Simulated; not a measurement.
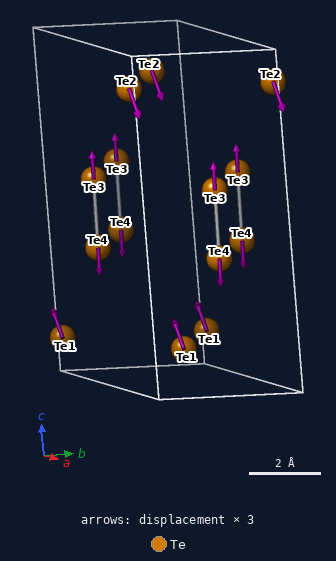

A relaxation of solid Te (built on the F_12 type) (coarse preliminary run). The starting structure is drawn; purple arrows show the displacements (the part carried along by the change of the cell is left out), 3 times their true length.

The picture is a ball-and-stick view of the conventional cell (2 times the calculation's cell), seen slightly off an axis. Lengths and directions refer to the drawn axes.

Case: F type (C2/m, No. 12).

Computed with an electronic-structure code, DFT PBE, scalar-relativistic, plane waves, PAW. Settings: plane-wave cutoff 420 eV; k-point mesh 4 × 4 × 2; occupations gaussian; smearing width 0.1 eV; no spin polarisation; cell and atoms relaxed; force threshold 0.04 eV/Å; at most 70 steps.

### What did the optimiser do to the structure, and how much energy did it gain?

The largest moves relative to the cell, 0.38 Å, are those of Te1 and Te2. Te2 goes along [2 0 −1]. Cell: a 7.378 → 5.195 Å (−29.6 %), b 4.400 → 3.988 Å (−9.4 %), c 9.771 → 11.815 Å (+20.9 %), β 102.2° → 90.4°. Volume −21.1 %. Some distances before and after: Te1–Te1 4.295 → 3.275 Å, Te1–Te2 1.932 → 2.914 Å, Te3–Te4 1.940 → 2.914 Å. The space group stays C2/m (No. 12). The energy falls by 17.235 eV per cell of the calculation in 17 accepted moves (21 points after the start). The largest force component goes from 36 to 0.0073 eV/Å. The pressure goes from 47.09 to 0.07 GPa. The line search rejected the trial steps at points 15, 19 of the run. At 2 points the geometry stayed and the basis and grid were re-selected for the new cell (energy shift of 39.0 meV per cell of the calculation at most each time).

The PBE cell relaxation behind this (4 atoms in its input) needed 56 s of wall time on one thread (processor not recorded). The program was a development build.
